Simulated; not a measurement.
## CH$_{4}$AlO: nudged elastic band

- system: CH$_{4}$AlO, multiplicity 2, SMILES [CH3][Al][OH]
- method: UKS PBE/def2-SVP

It belongs to a series of runs on one base structure; here: band between the two ends. Figures and captions count atoms from 1; the log counts them from 0 in places.

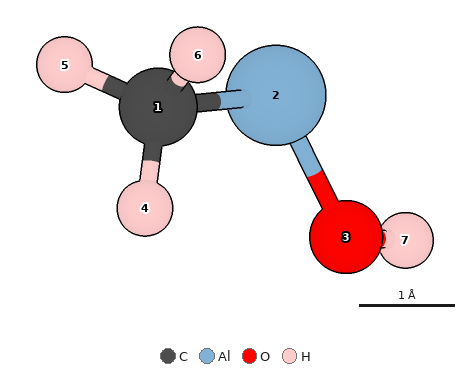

**Figure 1.** The structure as given in the input (ball-and-stick view, seen at a tilt; atoms are numbered from 1 in the order of the input). Sticks mark near contacts. Bond lengths as drawn: Al–C 1.98 Å, Al–O 1.74 Å, C–H 1.11 Å and H–O 0.97 Å.

### The input
```yaml
crystal:
  periodic: [false, false, false]
  atoms:
    - { symbol: C, position_ang: [-0.898182, 0.57569, -0.357401] }
    - { symbol: Al, position_ang: [0.932032, 0.330264, 0.367898] }
    - { symbol: O, position_ang: [1.458407, -1.314445, 0.536489] }
    - { symbol: H, position_ang: [-1.309102, -0.406958, -0.670272] }
    - { symbol: H, position_ang: [-0.896402, 1.26469, -1.227167] }
    - { symbol: H, position_ang: [-1.562955, 1.014397, 0.416396] }
    - { symbol: H, position_ang: [2.337501, -1.531638, 0.888357] }
magnetization:
  spin_polarized: true
  initial_magnetization: 1
basis:
  gaussian: { orbitals: def2-SVP }
hamiltonian:
  xc: pbe
neb:
  order_check: false
  images: 9
  f_tol: 0.03
  max_iterations: 51
  final_atoms:
    - { symbol: C, position_ang: [-0.89939096, 0.5198809, -0.43291432] }
    - { symbol: Al, position_ang: [0.90576496, -0.3014998, -0.47568041] }
    - { symbol: O, position_ang: [1.47460545, -0.93737019, 1.03400213] }
    - { symbol: H, position_ang: [-1.61821547, -0.10938684, -0.99959709] }
    - { symbol: H, position_ang: [-0.89690174, 1.52701456, -0.89845915] }
    - { symbol: H, position_ang: [-1.24610232, 0.60260772, 0.61835255] }
    - { symbol: H, position_ang: [2.34153907, -1.36924634, 1.1085963] }
  initial_path:
    images:
      - { positions_ang: [[-0.898182, 0.57569, -0.357401], [0.932032, 0.330264, 0.367898], [1.458407, -1.314445, 0.536489], [-1.309102, -0.406958, -0.670272], [-0.896402, 1.26469, -1.227167], [-1.562955, 1.014397, 0.416396], [2.337501, -1.531638, 0.888357]] }
      - { positions_ang: [[-0.87015805, 0.55147515, -0.35445162], [0.97973442, 0.34068027, 0.23907475], [1.55634471, -1.24599564, 0.5591516], [-1.27549526, -0.40801088, -0.70096159], [-0.93887928, 1.28379084, -1.17850821], [-1.49499697, 0.93348938, 0.46637422], [2.10474943, -1.52342912, 0.92362085]] }
      - { positions_ang: [[-0.84213411, 0.5272603, -0.35150224], [1.02743684, 0.35109654, 0.11025149], [1.65428243, -1.17754627, 0.58181419], [-1.24188851, -0.40906376, -0.73165118], [-0.98135656, 1.30289168, -1.12984942], [-1.42703895, 0.85258175, 0.51635245], [1.87199785, -1.51522024, 0.95888471]] }
      - { positions_ang: [[-0.81411016, 0.50304545, -0.34855285], [1.07513926, 0.36151281, -0.01857176], [1.75222014, -1.10909691, 0.60447679], [-1.20828177, -0.41011664, -0.76234077], [-1.02383383, 1.32199252, -1.08119063], [-1.35908092, 0.77167413, 0.56633067], [1.63924628, -1.50701136, 0.99414856]] }
      - { positions_ang: [[-0.78608621, 0.4788306, -0.34560347], [1.12284168, 0.37192909, -0.14739502], [1.85015785, -1.04064755, 0.62713939], [-1.17467502, -0.41116952, -0.79303036], [-1.06631111, 1.34109336, -1.03253184], [-1.29112289, 0.69076651, 0.61630889], [1.40649471, -1.49880247, 1.02941241]] }
      - { positions_ang: [[-0.75806227, 0.45461575, -0.34265409], [1.1705441, 0.38234536, -0.27621827], [1.94809556, -0.97219819, 0.64980198], [-1.14106828, -0.4122224, -0.82371996], [-1.10878839, 1.3601942, -0.98387305], [-1.22316487, 0.60985888, 0.66628712], [1.17374313, -1.49059359, 1.06467627]] }
      - { positions_ang: [[-0.78632801, 0.46766878, -0.36070614], [1.11758828, 0.24557632, -0.3161107], [1.85339754, -0.96523259, 0.72664201], [-1.23649771, -0.35165529, -0.85889538], [-1.06641106, 1.39355827, -0.96679027], [-1.22775236, 0.60840865, 0.65670021], [1.40730232, -1.46632414, 1.07346027]] }
      - { positions_ang: [[-0.81459374, 0.48072181, -0.37875818], [1.06463245, 0.10880729, -0.35600313], [1.75869952, -0.95826699, 0.80348204], [-1.33192715, -0.29108818, -0.89407081], [-1.02403373, 1.42692234, -0.94970749], [-1.23233985, 0.60695842, 0.64711329], [1.64086151, -1.44205469, 1.08224428]] }
      - { positions_ang: [[-0.84285948, 0.49377484, -0.39681023], [1.01167662, -0.02796174, -0.39589556], [1.6640015, -0.95130139, 0.88032207], [-1.42735659, -0.23052106, -0.92924624], [-0.9816564, 1.46028641, -0.93262471], [-1.23692734, 0.60550818, 0.63752638], [1.87442069, -1.41778524, 1.09102829]] }
      - { positions_ang: [[-0.87112522, 0.50682787, -0.41486227], [0.95872079, -0.16473077, -0.43578799], [1.56930347, -0.94433579, 0.9571621], [-1.52278603, -0.16995395, -0.96442166], [-0.93927907, 1.49365049, -0.91554193], [-1.24151483, 0.60405795, 0.62793947], [2.10797988, -1.39351579, 1.09981229]] }
      - { positions_ang: [[-0.89939096, 0.5198809, -0.43291432], [0.90576496, -0.3014998, -0.47568041], [1.47460545, -0.93737019, 1.03400213], [-1.61821547, -0.10938684, -0.99959709], [-0.89690174, 1.52701456, -0.89845915], [-1.24610232, 0.60260772, 0.61835255], [2.34153907, -1.36924634, 1.1085963]] }
```

Hardware: 1 thread of Arm Neoverse V2, 24 GiB of memory available, shared host.

Launched with:
```bash
dft run input.yaml --threads 1 --pin off --max-ram 2048MiB --backend cpu --events-out ev --progress --plain --runs-dir out
```

### Log
```
Engine: dft, aarch64-unknown-linux-gnu
Functional definition: PBE
  parameter kappa = 0.804
  parameter beta = 0.06672455060314922
  exchange = pbe_x(kappa = kappa, mu = beta*pi^2/3)
  correlation = pbe_c(beta = beta)
726 factors; their error is unknown
mean field evaluation 1: about -9720.3829 eV, gradient 5.7e1 eV
mean field evaluation 2: about -9625.3701 eV, gradient 1.3e2 eV
mean field evaluation 4: about -9733.8242 eV, gradient 1.2e1 eV
mean field evaluation 8: about -9734.5794 eV, gradient 1.2e-1 eV
mean field evaluation 16: about -9734.5479 eV, gradient 7.0e-5 eV
mean field -9734.54794030 eV, -357.7380384923 hartree, gradient 1.3e-5 eV, S^2 0.751693; 0 other end points of the search recorded, 0 dependent functions left out
the calculation of the forces begins
reference -9734.54797842 eV, -357.7380398934 hartree; 16, 15 occupied and 50, 51 virtual orbitals, 726 factors
726 factors; their error is unknown
mean field evaluation 32: about -9734.5479 eV, gradient 9.1e-4 eV
mean field -9734.54790092 eV, -357.7380370453 hartree, gradient 6.7e-5 eV, S^2 0.751691; 0 other end points of the search recorded, 0 dependent functions left out
[... from here on the field's lines of each further geometry are left out, up to the last ...]
NEB iter   1: max|band force component| = 1.004e2 eV/Å  barrier→ = 14.5661 eV  barrier← = 14.5661 eV  Δτ_max = 0.2000 Å  (296 SCF iters)
NEB iter   2: max|band force component| = 4.349e1 eV/Å  barrier→ = 6.0357 eV  barrier← = 6.0357 eV  Δτ_max = 0.1903 Å  (296 SCF iters)
NEB iter   3: max|band force component| = 2.105e1 eV/Å  barrier→ = 2.5170 eV  barrier← = 2.5170 eV  Δτ_max = 0.1985 Å  (269 SCF iters)
NEB iter   4: max|band force component| = 8.299e0 eV/Å  barrier→ = 0.8032 eV  barrier← = 0.8032 eV  Δτ_max = 0.1939 Å  (287 SCF iters)
NEB iter   5: max|band force component| = 3.255e0 eV/Å  barrier→ = 0.2614 eV  barrier← = 0.2614 eV  Δτ_max = 0.1935 Å  (291 SCF iters)
NEB iter   6: max|band force component| = 1.836e0 eV/Å  barrier→ = 0.3502 eV  barrier← = 0.3501 eV  Δτ_max = 0.2000 Å  (270 SCF iters)
NEB iter   7: max|band force component| = 6.207e0 eV/Å  barrier→ = 0.8558 eV  barrier← = 0.8557 eV  Δτ_max = 0.0991 Å  (276 SCF iters)
NEB iter   8: max|band force component| = 1.907e0 eV/Å  barrier→ = 0.2045 eV  barrier← = 0.2044 eV  Δτ_max = 0.1966 Å  (265 SCF iters)
NEB iter   9: max|band force component| = 8.982e-1 eV/Å  barrier→ = 0.1851 eV  barrier← = 0.1850 eV  Δτ_max = 0.1948 Å  (279 SCF iters)
NEB iter  10: max|band force component| = 1.617e0 eV/Å  barrier→ = 0.3051 eV  barrier← = 0.3051 eV  Δτ_max = 0.1018 Å  (279 SCF iters)
NEB iter  11: max|band force component| = 2.849e-1 eV/Å  barrier→ = 0.1752 eV  barrier← = 0.1752 eV  CI = image 4  Δτ_max = 0.1964 Å  (264 SCF iters)
NEB iter  12: max|band force component| = 1.360e0 eV/Å  barrier→ = 0.1898 eV  barrier← = 0.1898 eV  CI = image 8  Δτ_max = 0.1009 Å  (290 SCF iters)
NEB iter  13: max|band force component| = 3.785e-1 eV/Å  barrier→ = 0.1744 eV  barrier← = 0.1744 eV  CI = image 4  Δτ_max = 0.1109 Å  (261 SCF iters)
NEB iter  14: max|band force component| = 1.842e-1 eV/Å  barrier→ = 0.1706 eV  barrier← = 0.1706 eV  CI = image 4  Δτ_max = 0.1313 Å  (261 SCF iters)
NEB iter  15: max|band force component| = 1.547e-1 eV/Å  barrier→ = 0.1678 eV  barrier← = 0.1678 eV  CI = image 4  Δτ_max = 0.1858 Å  (265 SCF iters)
NEB iter  16: max|band force component| = 6.356e-1 eV/Å  barrier→ = 0.1671 eV  barrier← = 0.1670 eV  CI = image 7  Δτ_max = 0.1008 Å  (263 SCF iters)
NEB iter  17: max|band force component| = 3.430e-1 eV/Å  barrier→ = 0.1607 eV  barrier← = 0.1606 eV  CI = image 7  Δτ_max = 0.1613 Å  (259 SCF iters)
NEB iter  18: max|band force component| = 5.542e-1 eV/Å  barrier→ = 0.1607 eV  barrier← = 0.1607 eV  CI = image 4  Δτ_max = 0.2000 Å  (257 SCF iters)
NEB iter  19: max|band force component| = 3.707e-1 eV/Å  barrier→ = 0.1593 eV  barrier← = 0.1592 eV  CI = image 4  Δτ_max = 0.1576 Å  (267 SCF iters)
NEB iter  20: max|band force component| = 4.699e-1 eV/Å  barrier→ = 0.1773 eV  barrier← = 0.1772 eV  CI = image 8  Δτ_max = 0.0815 Å  (262 SCF iters)
NEB iter  21: max|band force component| = 3.095e-1 eV/Å  barrier→ = 0.1673 eV  barrier← = 0.1673 eV  CI = image 8  Δτ_max = 0.1577 Å  (255 SCF iters)
NEB iter  22: max|band force component| = 2.489e-1 eV/Å  barrier→ = 0.1653 eV  barrier← = 0.1653 eV  CI = image 8  Δτ_max = 0.0525 Å  (258 SCF iters)
NEB iter  23: max|band force component| = 8.251e-2 eV/Å  barrier→ = 0.1635 eV  barrier← = 0.1635 eV  CI = image 8  Δτ_max = 0.0481 Å  (257 SCF iters)
NEB iter  24: max|band force component| = 6.896e-2 eV/Å  barrier→ = 0.1624 eV  barrier← = 0.1624 eV  CI = image 8  Δτ_max = 0.0292 Å  (255 SCF iters)
NEB iter  25: max|band force component| = 4.868e-2 eV/Å  barrier→ = 0.1615 eV  barrier← = 0.1615 eV  CI = image 8  Δτ_max = 0.0818 Å  (250 SCF iters)
NEB iter  26: max|band force component| = 8.485e-2 eV/Å  barrier→ = 0.1606 eV  barrier← = 0.1605 eV  CI = image 8  Δτ_max = 0.0388 Å  (244 SCF iters)
NEB iter  27: max|band force component| = 5.059e-2 eV/Å  barrier→ = 0.1598 eV  barrier← = 0.1597 eV  CI = image 8  Δτ_max = 0.0412 Å  (256 SCF iters)
NEB iter  28: max|band force component| = 3.446e-2 eV/Å  barrier→ = 0.1591 eV  barrier← = 0.1590 eV  CI = image 8  Δτ_max = 0.0309 Å  (264 SCF iters)
NEB iter  29: max|band force component| = 7.928e-2 eV/Å  barrier→ = 0.1584 eV  barrier← = 0.1584 eV  CI = image 8  Δτ_max = 0.0156 Å  (263 SCF iters)
NEB iter  30: max|band force component| = 3.278e-2 eV/Å  barrier→ = 0.1581 eV  barrier← = 0.1580 eV  CI = image 8  Δτ_max = 0.0310 Å  (255 SCF iters)
NEB iter  31: max|band force component| = 3.361e-2 eV/Å  barrier→ = 0.1576 eV  barrier← = 0.1576 eV  CI = image 8  Δτ_max = 0.0155 Å  (261 SCF iters)
NEB iter  32: max|band force component| = 3.096e-2 eV/Å  barrier→ = 0.1572 eV  barrier← = 0.1572 eV  CI = image 8  Δτ_max = 0.0155 Å  (257 SCF iters)
the calculation of the forces begins
reference -9734.52854479 eV, -357.7373257207 hartree; 16, 15 occupied and 50, 51 virtual orbitals, 726 factors
726 factors; their error is unknown
mean field -9734.39104798 eV, -357.7322728061 hartree, gradient 1.6e-5 eV, S^2 0.751977; 1 other end points of the search recorded, 0 dependent functions left out
the calculation of the forces begins
reference -9734.39108620 eV, -357.7322742106 hartree; 16, 15 occupied and 50, 51 virtual orbitals, 726 factors
NEB iter  33: max|band force component| = 2.865e-2 eV/Å  barrier→ = 0.1569 eV  barrier← = 0.1569 eV  CI = image 8  Δτ_max = 0.0000 Å  (507 SCF iters)
```

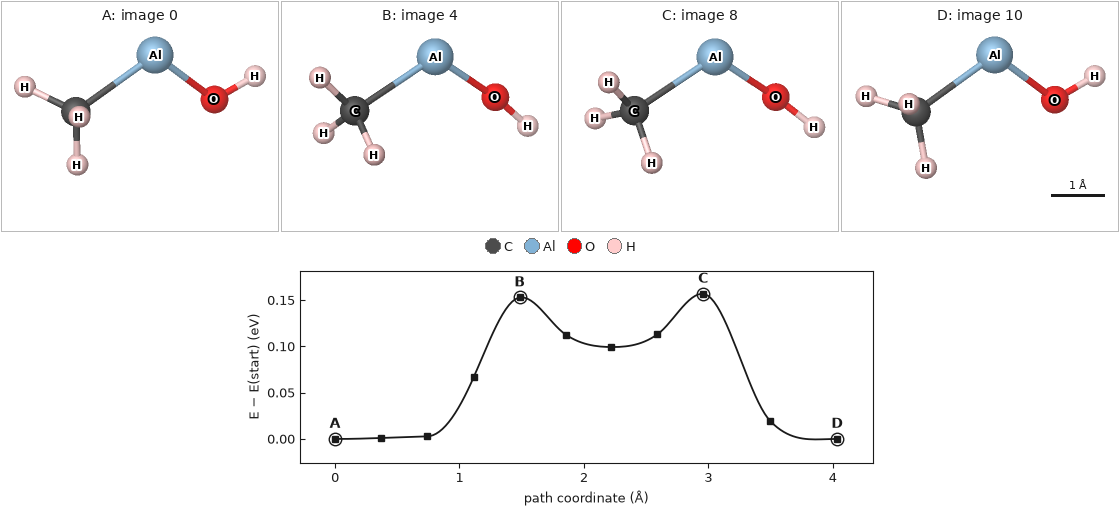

**Figure 2.** Images of the last band (counted from 0; ball-and-stick, seen at a tilt) above the energy along the path; the line is a cubic interpolation that uses the forces. The highest image is number 8, 0.157 eV above the start and 0.157 eV above the end (the climbing image); start and end have the same energy. The path is 4.04 Å long. The band converged in 33 iterations.

```
Total energy: -9734.39108620 eV, -357.7322742106 hartree
Atom 0 at    -0.874556     0.555364    -0.414136 Å, force     0.000463     0.002329    -0.004605 eV/Å
Atom 1 at     1.053168     0.049517    -0.469464 Å, force    -0.000934    -0.015287     0.003689 eV/Å
Atom 2 at     1.672702    -1.105674     0.611415 Å, force    -0.001887     0.027242     0.014177 eV/Å
Atom 3 at    -1.469213    -0.244474    -0.906312 Å, force     0.001120     0.000602    -0.000356 eV/Å
Atom 4 at    -1.062637     1.506226    -0.951288 Å, force    -0.004141    -0.000054    -0.000709 eV/Å
Atom 5 at    -1.222726     0.651139     0.636222 Å, force     0.003384     0.000761     0.000591 eV/Å
Atom 6 at     1.964560    -1.480098     1.447863 Å, force     0.001995    -0.015593    -0.012787 eV/Å
Dipole moment:    -0.039348    -0.026354     0.244311 e Å
this run last wrote the band of iteration 33 to [file]
```

### The last band as extended XYZ (Å, eV, eV/Å)
```
7
Properties=species:S:1:pos:R:3:forces:R:3 image=0 energy=-9734.54794
C    -0.8982    0.5757   -0.3574   -0.0010   0.0065   0.0033
Al    0.9320    0.3303    0.3679   -0.0004  -0.0125  -0.0011
O     1.4584   -1.3144    0.5365    0.0006   0.0142  -0.0013
H    -1.3091   -0.4070   -0.6703   -0.0005   0.0004   0.0000
H    -0.8964    1.2647   -1.2272    0.0011  -0.0048   0.0052
H    -1.5630    1.0144    0.4164    0.0039  -0.0029  -0.0058
H     2.3375   -1.5316    0.8884   -0.0036  -0.0009  -0.0002
7
Properties=species:S:1:pos:R:3:forces:R:3 image=1 energy=-9734.54692
C    -0.8847    0.5770   -0.3905   -0.0001   0.0003   0.0002
Al    1.0025    0.3077    0.1576   -0.0008   0.0005   0.0028
O     1.4113   -1.3009    0.6608    0.0008  -0.0002  -0.0016
H    -1.3025   -0.3784   -0.7720    0.0006  -0.0006   0.0012
H    -0.9905    1.3607   -1.1667    0.0005  -0.0010  -0.0011
H    -1.4789    0.8909    0.4945   -0.0010   0.0016  -0.0008
H     2.3042   -1.5250    0.9706    0.0000  -0.0006  -0.0008
7
Properties=species:S:1:pos:R:3:forces:R:3 image=2 energy=-9734.54516
C    -0.8736    0.5808   -0.4120    0.0009  -0.0006   0.0030
Al    1.0435    0.2257   -0.0457   -0.0004  -0.0010   0.0022
O     1.3724   -1.2587    0.7886   -0.0014  -0.0018  -0.0002
H    -1.3285   -0.3140   -0.8877   -0.0009  -0.0008   0.0002
H    -1.0325    1.4587   -1.0682    0.0020   0.0003  -0.0012
H    -1.3964    0.7614    0.5519   -0.0017   0.0013  -0.0017
H     2.2763   -1.5219    1.0272    0.0015   0.0026  -0.0022
7
Properties=species:S:1:pos:R:3:forces:R:3 image=3 energy=-9734.48131
C    -0.8606    0.5717   -0.4263    0.0249   0.0128  -0.0173
Al    1.0951    0.2995   -0.1629   -0.0098  -0.0251   0.0260
O     1.4410   -1.1065    0.7478   -0.2491  -0.1035   0.0635
H    -1.2828   -0.3183   -0.9406    0.0143   0.0058  -0.0072
H    -1.1063    1.4772   -1.0137    0.0063   0.0132  -0.0095
H    -1.3428    0.6472    0.5719    0.0072   0.0107   0.0014
H     2.1178   -1.6387    1.1781    0.2063   0.0861  -0.0569
7
Properties=species:S:1:pos:R:3:forces:R:3 image=4 energy=-9734.39499
C    -0.8728    0.5543   -0.4263   -0.0005   0.0071  -0.0057
Al    1.0937    0.3344   -0.1770   -0.0153  -0.0024  -0.0020
O     1.6914   -0.9814    0.7009   -0.0064  -0.0057   0.0106
H    -1.2821   -0.3329   -0.9558    0.0078   0.0017  -0.0037
H    -1.1138    1.4629   -1.0123   -0.0096   0.0011  -0.0010
H    -1.3697    0.6235    0.5653    0.0070   0.0048   0.0012
H     1.9146   -1.7288    1.2596    0.0170  -0.0065   0.0006
7
Properties=species:S:1:pos:R:3:forces:R:3 image=5 energy=-9734.43510
C    -0.8488    0.5394   -0.4018    0.0039  -0.0078   0.0054
Al    1.1241    0.2937   -0.2328    0.0108  -0.0008  -0.0039
O     1.8836   -0.9565    0.6677    0.0644   0.0198  -0.0085
H    -1.3090   -0.3481   -0.8874    0.0036  -0.0081   0.0060
H    -1.0816    1.4325   -1.0163    0.0026  -0.0110   0.0089
H    -1.3165    0.6694    0.5979    0.0047  -0.0082   0.0066
H     1.6096   -1.6983    1.2270   -0.0900   0.0160  -0.0145
7
Properties=species:S:1:pos:R:3:forces:R:3 image=6 energy=-9734.44861
C    -0.8147    0.5130   -0.3917   -0.0004   0.0026  -0.0026
Al    1.1580    0.2211   -0.3849   -0.0021  -0.0041   0.0024
O     1.9006   -0.9547    0.6426    0.0030   0.0001  -0.0001
H    -1.3116   -0.3291   -0.9209    0.0009  -0.0001  -0.0009
H    -1.0874    1.4530   -0.9117   -0.0019   0.0002   0.0014
H    -1.2123    0.5510    0.6454    0.0010   0.0002   0.0001
H     1.4288   -1.5223    1.2754   -0.0004   0.0011  -0.0003
7
Properties=species:S:1:pos:R:3:forces:R:3 image=7 energy=-9734.43498
C    -0.8525    0.5308   -0.3998    0.0045  -0.0047   0.0046
Al    1.0822    0.0516   -0.4778    0.0011  -0.0205  -0.0076
O     1.8740   -1.0238    0.6034    0.0730   0.0268  -0.0116
H    -1.4311   -0.2417   -0.9522   -0.0003  -0.0015   0.0064
H    -1.0342    1.5053   -0.8971    0.0018  -0.0064   0.0099
H    -1.2387    0.5783    0.6404    0.0116  -0.0072   0.0098
H     1.6615   -1.4685    1.4374   -0.0918   0.0134  -0.0114
7
Properties=species:S:1:pos:R:3:forces:R:3 image=8 energy=-9734.39105
C    -0.8746    0.5554   -0.4141    0.0005   0.0023  -0.0046
Al    1.0532    0.0495   -0.4695   -0.0009  -0.0153   0.0037
O     1.6727   -1.1057    0.6114   -0.0019   0.0272   0.0142
H    -1.4692   -0.2445   -0.9063    0.0011   0.0006  -0.0004
H    -1.0626    1.5062   -0.9513   -0.0041  -0.0001  -0.0007
H    -1.2227    0.6511    0.6362    0.0034   0.0008   0.0006
H     1.9646   -1.4801    1.4479    0.0020  -0.0156  -0.0128
7
Properties=species:S:1:pos:R:3:forces:R:3 image=9 energy=-9734.52851
C    -0.8725    0.5538   -0.4311    0.0026   0.0002  -0.0075
Al    1.0389    0.0118   -0.4032    0.0013  -0.0087   0.0380
O     1.3993   -1.0982    0.8680   -0.1196   0.0028   0.1113
H    -1.4784   -0.2540   -0.8949    0.0043   0.0017  -0.0099
H    -1.0563    1.4928   -0.9887    0.0102   0.0007  -0.0124
H    -1.2114    0.6783    0.6196   -0.0042   0.0023  -0.0120
H     2.2417   -1.4526    1.1847    0.1055   0.0010  -0.1075
7
Properties=species:S:1:pos:R:3:forces:R:3 image=10 energy=-9734.54790
C    -0.8994    0.5199   -0.4329   -0.0064   0.0008  -0.0164
Al    0.9058   -0.3015   -0.4757   -0.0079   0.0041  -0.0053
O     1.4746   -0.9374    1.0340    0.0076  -0.0048   0.0054
H    -1.6182   -0.1094   -0.9996    0.0071   0.0061   0.0062
H    -0.8969    1.5270   -0.8985    0.0008  -0.0079   0.0064
H    -1.2461    0.6026    0.6184   -0.0001   0.0009   0.0015
H     2.3415   -1.3692    1.1086   -0.0010   0.0007   0.0021
```

### Results in brief

| quantity | value |
| --- | --- |
| outcome | converged |
| highest image above the start | 0.157 eV |
| highest image above the end | 0.157 eV |
| wall time | 9.3 min |
| peak memory | 0.23 GiB |

### Remarks

Whether the highest image is a saddle point, and of what order, was not checked.
